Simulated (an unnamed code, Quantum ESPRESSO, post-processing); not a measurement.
# Gate doping of 1T-NiTe2, 1 layer, part 5 of 7

Aim: where the induced charge goes and how the bands change when 1T-NiTe2, 1 layer is doped by a gate.

Quantum ESPRESSO 7.5; plane-wave DFT, PBE, GBRV ultrasoft pseudopotentials; geometry by the unnamed code with PAW datasets.

So far. Step 7 (Ground state: charge 0.0247 e against a gate): The run needed 15 iterations to bring the estimated error under 1e-07 Ry. Step 8 (Density by pp.x): The density integrates to 29.975 electrons, as the 29.98 of the input ask.

## 13. Potential by pp.x

plot_num = 11 writes the bare and Hartree potential. It leaves out exchange and correlation, which fade slowly, so it flattens close to the surface.

g2.pot.in

```
&inputpp
  prefix = 'g2'
  outdir = './out'
  filplot = 'g2.pot.dat'
  plot_num = 11
/
```

Started as:

```
> OMP_NUM_THREADS=1 mpirun -n 4 pp.x -in g2.pot.in > g2.pot.out
```

## 14. Band structure: charge 0.0742 e against a gate

g2.bands.in

```
&control
  prefix = 'g2.bands'
  outdir = './out'
  pseudo_dir = './pseudo'
  calculation = 'bands'
  tefield = .true.
  dipfield = .true.
  gate = .true.
/
&system
  ibrav = 0
  nat = 3
  ntyp = 2
  ecutwfc = 40
  ecutrho = 200
  occupations = 'smearing'
  smearing = 'fd'
  degauss = 0.004
  edir = 3
  emaxpos = 0.224696
  eopreg = 0.01
  eamp = 0.0
  zgate = 0.236696
  block = .true.
  block_1 = 0.155077
  block_2 = 0.318316
  block_height = 2.0
  tot_charge = 0.0742
  nbnd = 21
/
&electrons
  conv_thr = 1e-07
  mixing_beta = 0.4
  electron_maxstep = 120
  mixing_mode = 'local-TF'
/
ATOMIC_SPECIES
  Te  127.6000  te_pbe_v1.uspp.F.UPF
  Ni  58.6934  ni_pbe_v1.4.uspp.F.UPF
CELL_PARAMETERS angstrom
  3.78741583233186 0.00000000000000 0.00000000000000
  -1.89370791616593 3.27999832549477 0.00000000000000
  0.00000000000000 0.00000000000000 24.50396166100000
ATOMIC_POSITIONS crystal
  Te  0.666666666667 0.333333333333 0.444446763712
  Ni  -0.000000000000 0.000000000000 0.499999998952
  Te  0.333333333333 0.666666666667 0.555553237336
K_POINTS crystal_b
4
  0.0000000000 0.0000000000 0.0000000000 14
  0.5000000000 0.0000000000 0.0000000000 14
  0.3333333333 0.3333333333 0.0000000000 14
  0.0000000000 0.0000000000 0.0000000000 1
```

Started as:

```
> cp -r out/g2.save out/g2.bands.save
> cp out/g2.xml out/g2.bands.xml
> OMP_NUM_THREADS=1 mpirun -n 4 pw.x -nk 4 -in g2.bands.in > g2.bands.out
```

The log of the run:

```text
[banner, memory and clock lines left out]
Program PWSCF v.7.5 starts
[citation notice left out]

[...]
Message from routine setup:
[...]
bravais-lattice index     =            0
     lattice parameter (alat)  =       7.1572  a.u.
     unit-cell volume          =    2054.2321 (a.u.)^3
     number of atoms/cell      =            3
     number of atomic types    =            2
     number of electrons       =        29.93
     number of Kohn-Sham states=           21
     kinetic-energy cutoff     =      40.0000  Ry
     charge density cutoff     =     200.0000  Ry
     Exchange-correlation=  SLA  PW   PBX  PBC
                           (   1   4   3   4   0   0   0)

[...]
PseudoPot. # 1 for Te read from file:
     ./pseudo/te_pbe_v1.uspp.F.UPF
     Pseudo is Ultrasoft + core correction, Zval =  6.0
     Generated by new atomic code, or converted to UPF format
     Using radial grid of  891 points,  5 beta functions with:
                l(1) =   0
                l(2) =   0
                l(3) =   1
                l(4) =   1
                l(5) =   2
     Q(r) pseudized with  6 coefficients,  rinner =    1.800   1.800   1.800
                                                       1.800   1.800

     PseudoPot. # 2 for Ni read from file:
     ./pseudo/ni_pbe_v1.4.uspp.F.UPF
     Pseudo is Ultrasoft + core correction, Zval = 18.0
     Generated by new atomic code, or converted to UPF format
     Using radial grid of  865 points,  6 beta functions with:
                l(1) =   0
                l(2) =   0
                l(3) =   1
                l(4) =   1
                l(5) =   2
                l(6) =   2
     Q(r) pseudized with 10 coefficients,  rinner =    0.980   0.980   0.980
                                                       0.980   0.980

     atomic species   valence    mass     pseudopotential
     Te                6.00   127.60000     Te( 1.00)
     Ni               18.00    58.69340     Ni( 1.00)

      6 Sym. Ops. (no inversion) found

                                    s                        frac. trans.

      isym =  1     identity

 cryst.   s( 1) = (     1          0          0      )
                  (     0          1          0      )
                  (     0          0          1      )

 cart.    s( 1) = (  1.0000000  0.0000000  0.0000000 )
                  (  0.0000000  1.0000000  0.0000000 )
                  (  0.0000000  0.0000000  1.0000000 )

      isym =  2     120 deg rotation - cryst. axis [0,0,1]

 cryst.   s( 2) = (     0          1          0      )
                  (    -1         -1          0      )
                  (     0          0          1      )

 cart.    s( 2) = ( -0.5000000 -0.8660254  0.0000000 )
                  (  0.8660254 -0.5000000  0.0000000 )
                  (  0.0000000  0.0000000  1.0000000 )

      isym =  3     120 deg rotation - cryst. axis [0,0,-1]

 cryst.   s( 3) = (    -1         -1          0      )
                  (     1          0          0      )
                  (     0          0          1      )

 cart.    s( 3) = ( -0.5000000  0.8660254  0.0000000 )
                  ( -0.8660254 -0.5000000  0.0000000 )
                  (  0.0000000  0.0000000  1.0000000 )

      isym =  4     inv. 180 deg rotation - cart. axis [1,0,0]

 cryst.   s( 4) = (    -1          0          0      )
                  (     1          1          0      )
                  (     0          0          1      )

 cart.    s( 4) = ( -1.0000000  0.0000000  0.0000000 )
                  (  0.0000000  1.0000000  0.0000000 )
                  (  0.0000000  0.0000000  1.0000000 )

      isym =  5     inv. 180 deg rotation - cryst. axis [0,1,0]

 cryst.   s( 5) = (     1          1          0      )
                  (     0         -1          0      )
                  (     0          0          1      )

 cart.    s( 5) = (  0.5000000  0.8660254  0.0000000 )
                  (  0.8660254 -0.5000000  0.0000000 )
                  (  0.0000000  0.0000000  1.0000000 )

      isym =  6     inv. 180 deg rotation - cryst. axis [1,1,0]

 cryst.   s( 6) = (     0         -1          0      )
                  (    -1          0          0      )
                  (     0          0          1      )

 cart.    s( 6) = (  0.5000000 -0.8660254  0.0000000 )
                  ( -0.8660254 -0.5000000  0.0000000 )
                  (  0.0000000  0.0000000  1.0000000 )

[...]
number of k points=    43  Fermi-Dirac smearing, width (Ry)=  0.0040
[...]
Dense  grid:    98003 G-vectors     FFT dimensions: (  36,  36, 216)

     Smooth grid:    70273 G-vectors     FFT dimensions: (  30,  30, 192)

     Adding charged plate to compensate the charge of the system - add_gatefield
     see PRB 89, 245406 (2014), works only for 2D systems perpendicular to z
                                i.e. 3rd lattice vector is (0,0,c)

        prefactor of the potential in [Ha a.u.]:     0.010509
               position of the gate within cell:     0.23670
         ion-gate + gate-gate contribution to the total energy:     5.639710
                         gate-gate contribution:     0.006018

        Adding potential to prevent charge spilling into region of the gate
        Potential is linearly increased and decreased within the first/last eopreg of block_size
        block_size =  0.16324 in units of unit cell length
        block_height =  2.00000 in Ry

     Check: negative core charge=   -0.000002

     The potential is recalculated from file :
     ./out/g2.bands.save/charge-density

     negative rho (up, down):  1.446E-03 0.000E+00

     Adding external electric field

     Computed dipole along edir(3) :
        Elec. dipole         -1.9447 Ry au,         -4.9430 Debye
        Ion. dipole          -1.9416 Ry au,         -4.9350 Debye
        Dipole                0.5130 Ry au,          1.3039 Debye
        Dipole field          0.0031 Ry au,

        Potential amp.       -0.2877 Ry
        Total length         45.8427 bohr

     Starting wfcs are   21 randomized atomic wfcs

     Band Structure Calculation
     Davidson diagonalization with overlap

     Computing kpt #:     1  of    11 on this pool

     Computing kpt #:     2  of    11 on this pool

     Computing kpt #:     3  of    11 on this pool

     Computing kpt #:     4  of    11 on this pool

     Computing kpt #:     5  of    11 on this pool

     Computing kpt #:     6  of    11 on this pool

     Computing kpt #:     7  of    11 on this pool

     Computing kpt #:     8  of    11 on this pool

     Computing kpt #:     9  of    11 on this pool

     Computing kpt #:    10  of    11 on this pool

     Computing kpt #:    11  of    11 on this pool

     ethr =  3.34E-10,  avg # of iterations = 61.0

     End of band structure calculation

          k = 0.0000 0.0000 0.0000 (  8739 PWs)   bands (ev):

  -105.4588 -65.8605 -65.8605 -65.8589 -14.9645 -12.9913  -6.4250  -5.2461
    -5.2461  -4.0295  -4.0295  -3.3949  -2.3165  -1.2576  -1.2576  -0.0854
    -0.0854   2.1366   2.6374   2.9127   3.4752

          k = 0.0357 0.0206 0.0000 (  8771 PWs)   bands (ev):

  -105.4588 -65.8606 -65.8606 -65.8589 -14.9498 -12.9833  -6.4120  -5.2669
    -5.2427  -4.0385  -4.0350  -3.4039  -2.2959  -1.3673  -1.2963  -0.1748
    -0.0860   2.1593   2.6638   3.0162   3.5021

[...]
```

This step gave:

| Item | Value |
| --- | --- |
| valence top, on the run's zero | -1.258 eV |
| conduction bottom, on the run's zero | -1.681 eV |

Band numbers count within the set of bands kept for display. The electronic bands at the labelled points (eV, zero at the Fermi level; # counts the bands kept):

```tsv
point	#6	#7	#8	#9	#10	#11	#12	#13
Γ	-1.71	-0.63	0.43	0.43	1.60	1.60	3.82	4.32
M	-2.12	-2.12	-2.00	-1.89	0.84	1.33	3.09	5.18
K	-2.78	-2.21	-1.66	-1.65	0.37	0.37	4.55	6.47
Γ	-1.71	-0.63	0.43	0.43	1.60	1.60	3.82	4.32
```

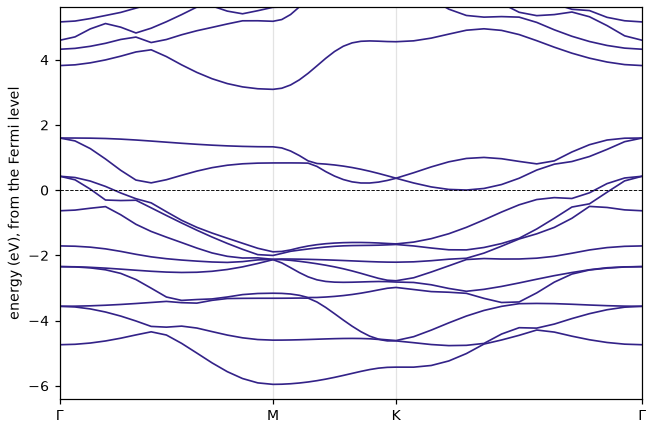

Electronic bands along the path.

By band count these two levels touch or overlap: there is no gap, and they are no band edges.

## 15. Induced charge

Table of planar mean by z:

```tsv
z (Å)	planar mean (e/Å³)
4	-6.4e-8
6	-6.7e-6
8	-5.3e-4
10	-0.00285
12	1.1e-4
14	-9.7e-5
16	1.3e-5
18	7.6e-7
20	2.1e-8
```

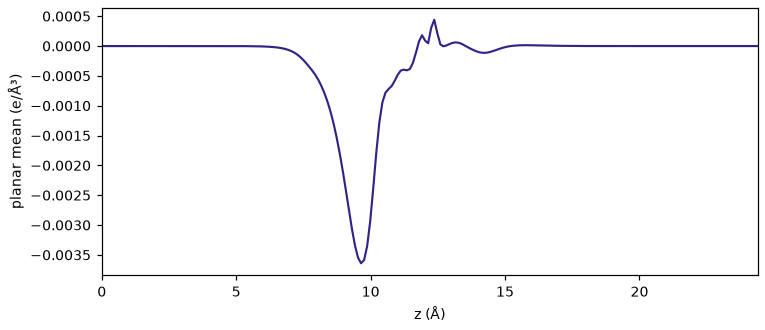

Planar mean, plotted against z.

Running integral, electrons below z against z:

```tsv
z (Å)	running integral, electrons below z (e/Å²)
5	-3.2e-7
6	-3.3e-6
7	-3.6e-5
8	-3.2e-4
9	-0.00160
10	-0.00479
11	-0.00584
12	-0.00604
13	-0.00591
14	-0.00592
15	-0.00599
16	-0.00598
17	-0.00598
18	-0.00597
19	-0.00597
20	-0.00597
21	-0.00597
22	-0.00597
23	-0.00597
24	-0.00597
```

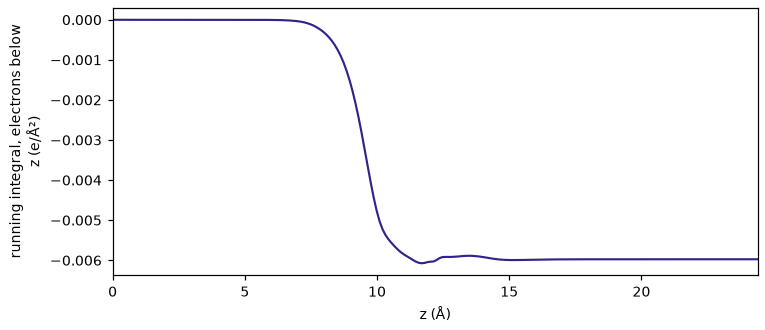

Running integral, electrons below z, plotted against z.

## 16. SCF with pw.x: charge 0.1485 e against a gate

g3.in

```
&control
  prefix = 'g3'
  outdir = './out'
  pseudo_dir = './pseudo'
  calculation = 'scf'
  tprnfor = .true.
  tefield = .true.
  dipfield = .true.
  gate = .true.
/
&system
  ibrav = 0
  nat = 3
  ntyp = 2
  ecutwfc = 40
  ecutrho = 200
  occupations = 'smearing'
  smearing = 'fd'
  degauss = 0.004
  edir = 3
  emaxpos = 0.224696
  eopreg = 0.01
  eamp = 0.0
  zgate = 0.236696
  block = .true.
  block_1 = 0.155077
  block_2 = 0.318316
  block_height = 2.0
  tot_charge = 0.1485
  nbnd = 21
/
&electrons
  conv_thr = 1e-07
  mixing_beta = 0.4
  electron_maxstep = 120
  mixing_mode = 'local-TF'
  startingpot = 'file'
/
ATOMIC_SPECIES
  Te  127.6000  te_pbe_v1.uspp.F.UPF
  Ni  58.6934  ni_pbe_v1.4.uspp.F.UPF
CELL_PARAMETERS angstrom
  3.78741583233186 0.00000000000000 0.00000000000000
  -1.89370791616593 3.27999832549477 0.00000000000000
  0.00000000000000 0.00000000000000 24.50396166100000
ATOMIC_POSITIONS crystal
  Te  0.666666666667 0.333333333333 0.444446763712
  Ni  -0.000000000000 0.000000000000 0.499999998952
  Te  0.333333333333 0.666666666667 0.555553237336
K_POINTS automatic
  12 12 1 0 0 0
```

Started as:

```
> cp -r out/g2.save out/g3.save
> OMP_NUM_THREADS=1 mpirun -n 4 pw.x -nk 4 -in g3.in > g3.out
```

The log of the run:

```text
[banner, memory and clock lines left out]
Program PWSCF v.7.5 starts
[...]
Message from routine setup:
[...]
number of electrons       =        29.85
     number of Kohn-Sham states=           21
     kinetic-energy cutoff     =      40.0000  Ry
     charge density cutoff     =     200.0000  Ry
[...]
number of k points=    19  Fermi-Dirac smearing, width (Ry)=  0.0040
[...]
Dense  grid:    98003 G-vectors     FFT dimensions: (  36,  36, 216)
[...]
The initial density is read from file :
[...]
negative rho (up, down):  1.442E-03 0.000E+00
[...]
Starting wfcs are   21 randomized atomic wfcs
[...]
negative rho (up, down):  1.181E-03 0.000E+00
[...]
estimated scf accuracy    <       0.98585525 Ry
[...]
negative rho (up, down):  2.519E-03 0.000E+00
[...]
estimated scf accuracy    <       0.20129082 Ry
[...]
negative rho (up, down):  4.307E-03 0.000E+00
[...]
estimated scf accuracy    <       0.09746925 Ry
[...]
negative rho (up, down):  4.504E-03 0.000E+00
[...]
estimated scf accuracy    <       0.00679889 Ry
[...]
negative rho (up, down):  3.409E-03 0.000E+00
[...]
estimated scf accuracy    <       0.00342487 Ry
[...]
negative rho (up, down):  1.895E-03 0.000E+00
[...]
estimated scf accuracy    <       0.00095783 Ry
[...]
negative rho (up, down):  5.606E-04 0.000E+00
[...]
estimated scf accuracy    <       0.00071717 Ry
[...]
negative rho (up, down):  7.713E-04 0.000E+00
[...]
estimated scf accuracy    <       0.00052037 Ry
[...]
negative rho (up, down):  5.751E-04 0.000E+00
[...]
estimated scf accuracy    <       0.00033487 Ry
[...]
negative rho (up, down):  1.843E-03 0.000E+00
[...]
estimated scf accuracy    <       0.00017712 Ry
[...]
negative rho (up, down):  1.729E-03 0.000E+00
[...]
estimated scf accuracy    <       0.00008680 Ry
[...]
negative rho (up, down):  1.830E-03 0.000E+00
[...]
estimated scf accuracy    <       0.00001410 Ry
[...]
negative rho (up, down):  1.473E-03 0.000E+00
[...]
estimated scf accuracy    <       0.00000288 Ry
[...]
negative rho (up, down):  1.499E-03 0.000E+00
[...]
estimated scf accuracy    <       0.00000205 Ry
[...]
negative rho (up, down):  1.471E-03 0.000E+00
[...]
estimated scf accuracy    <       0.00000036 Ry
[...]
negative rho (up, down):  1.456E-03 0.000E+00
[...]
Total length         45.8427 bohr
[...]
estimated scf accuracy    <       0.00000010 Ry
[...]
negative rho (up, down):  1.452E-03 0.000E+00
[...]
Computed dipole along edir(3) :
[...]
Dipole                1.0641 Ry au,          2.7046 Debye
        Dipole field          0.0065 Ry au,
        Potential amp.       -0.5968 Ry
        Total length         45.8427 bohr
[...]
the Fermi energy is    -2.0881 ev
!    total energy              =    -386.44258324 Ry
     estimated scf accuracy    <       0.00000004 Ry
     smearing contrib. (-TS)   =      -0.00084251 Ry
     internal energy E=F+TS    =    -386.44174072 Ry
[...]
one-electron contribution =   -1749.90343883 Ry
     hartree contribution      =     872.94934974 Ry
     xc contribution           =     -64.35800230 Ry
     ewald contribution        =     543.55228274 Ry
     electric field correction =       0.00692638 Ry
     gate field correction     =      11.31114156 Ry
     convergence has been achieved in  17 iterations
     negative rho (up, down):  1.452E-03 0.000E+00
[...]
Total force =     0.009045     Total SCF correction =     0.000414
[...]
```

Read from the output:

```
Fermi energy : -2.088 eV
```

## 17. Valence density

g3.rho.in

```
&inputpp
  prefix = 'g3'
  outdir = './out'
  filplot = 'g3.rho.dat'
  plot_num = 0
/
```

Started as:

```
> OMP_NUM_THREADS=1 mpirun -n 4 pp.x -in g3.rho.in > g3.rho.out
```

Read from the output:

* electrons by integration: 29.85 e

## 18. Electrostatic potential

g3.pot.in

```
&inputpp
  prefix = 'g3'
  outdir = './out'
  filplot = 'g3.pot.dat'
  plot_num = 11
/
```

Started as:

```
> OMP_NUM_THREADS=1 mpirun -n 4 pp.x -in g3.pot.in > g3.pot.out
```

Each curve counts from the Fermi level of its own run.

The potential energy (2.0×10¹³ holes per cm²) oscillates, so the rows of the table below give means over windows of 2.5 Å about each position, cut where the curve ends. Its maxima inside the range that stand out by 2 % of the span (Å: eV): 5.8: 32.9, 10.9: 18.9, 13.6: 18.9. Its minima: 10.0: 0.868, 12.3: -10.9, 14.5: 0.846.

The runs together. The potential energy by z; means over each step:

```tsv
z (Å)	2.0×10¹³ holes per cm² (eV)	6.0×10¹³ holes per cm² (eV)	1.20×10¹⁴ holes per cm² (eV)
0.0	4.50	4.51	4.53
2.5	4.51	4.52	4.54
5.0	30.1	30.8	31.8
7.5	20.6	22.1	24.6
10.0	7.70	7.90	8.21
12.5	1.25	1.28	1.31
15.0	5.15	5.16	5.19
17.5	4.49	4.50	4.52
20.0	4.50	4.51	4.53
22.5	4.50	4.51	4.53
```

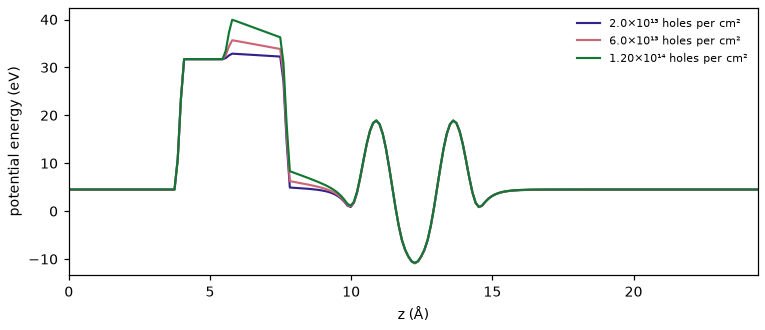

Potential energy against z.

(Continued in part 6 of 7.)

[Logs are printed without paths, hosts, clocks, repeated set-up lines and the standing remarks that a program may print on its own settings, such as how far it seeks lower states.]

[Hosts, paths, dates, database ids (printed as entryN), source tags and the programs' standing remarks are cut or masked in the printed files.]

[Maps of the electrostatic potential energy from the unnamed code leave out the sawtooth potential of an applied field or a dipole correction, so their vacuum need not be flat; planar profiles and work functions include it.]
